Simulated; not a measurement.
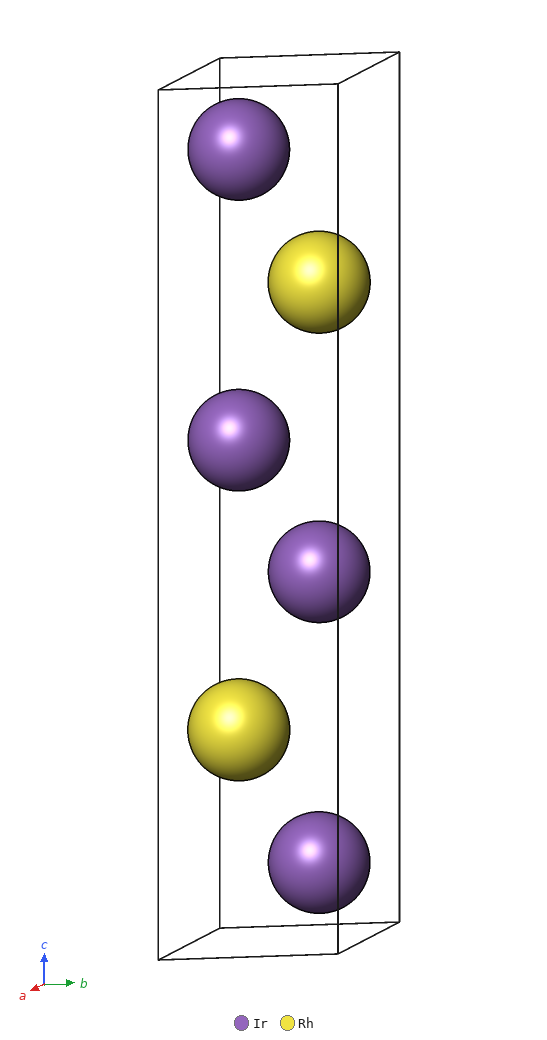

A spheres-only rendering, viewed slightly off an axis. The lines enclose the conventional unit cell; boundary atoms appear with their images.

Ir2Rh, space group P6_3/mmc (No. 194), a = 2.740 Å, b = 2.740 Å, c = 13.288 Å, α = 90.00°, β = 90.00°, γ = 120.00°. The structure comes from a structure type filled with these elements by a generator (whether the compound takes this form wasn't checked). Earlier steps of the study may have refined or changed the cell and positions. The program was used for an electronic-structure calculation on it.

This one geometry was computed with an electronic-structure code (DFT, plane waves, PAW) at three levels of theory: PBE with spin-orbit coupling, PBE and r2SCAN.

Q: Which level gives the highest pressure at this volume, and what does that say about its equilibrium volume?

A: Highest: PBE with spin-orbit coupling (0.6 GPa), which points to the largest equilibrium volume. Lowest, with the smallest volume: r2SCAN (-7.0 GPa). Levels within 0.5 GPa of each other can't be told apart.

Q: How does the band gap change with the level of theory?

A: All levels give a metal.

Q: Collect the results in a table.

A:
| level | cutoff (eV) | k-mesh of the run's cell | gap (eV) | pressure (GPa) |
| --- | --- | --- | --- | --- |
| PBE with spin-orbit coupling | 420 | 18×18×4 | metal | 0.6 |
| PBE | 420 | 18×18×4 | metal | 0.0 |
| r2SCAN | 500 | 18×18×4 | metal | -7.0 |

Gaps are taken on the k-mesh, the band path or extra points of each run.

Wall-clock times with 6 atoms in the input: PBE single point, 32 s; r2SCAN single point, 57 s; PBE single point with spin-orbit coupling, 2.7 min. They ran on 4 threads of Arm Neoverse V2. Launch command: `dft run input.yaml --threads 4 --pin off --max-ram 8192MiB --backend cpu --events-out ev --progress --plain --runs-dir out`. This isn't a like-for-like benchmark. The hosts were shared, so the times are rough. The program was a development build.
